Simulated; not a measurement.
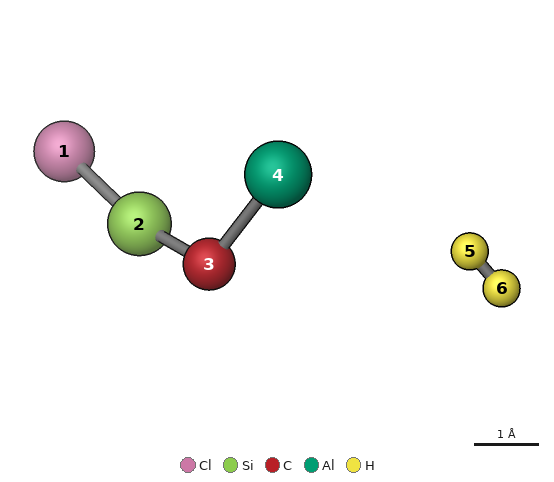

The atoms are numbered. The geometry was computed by an optimisation with PBE-D4/def2-SVP. No frequency run is at hand to confirm it as a minimum.

List the bonds and their lengths.

```
   bond  length (Å)
Cl1–Si2       2.072
 Si2–C3       1.682
 C3–Al4       1.918
  H5–H6       0.771
```

Run time: the calculation behind this (6 atoms in its input) needed 32 s of wall time on 2 threads of Intel Xeon Platinum 8375C. The host was shared with other jobs. The program was a development build.
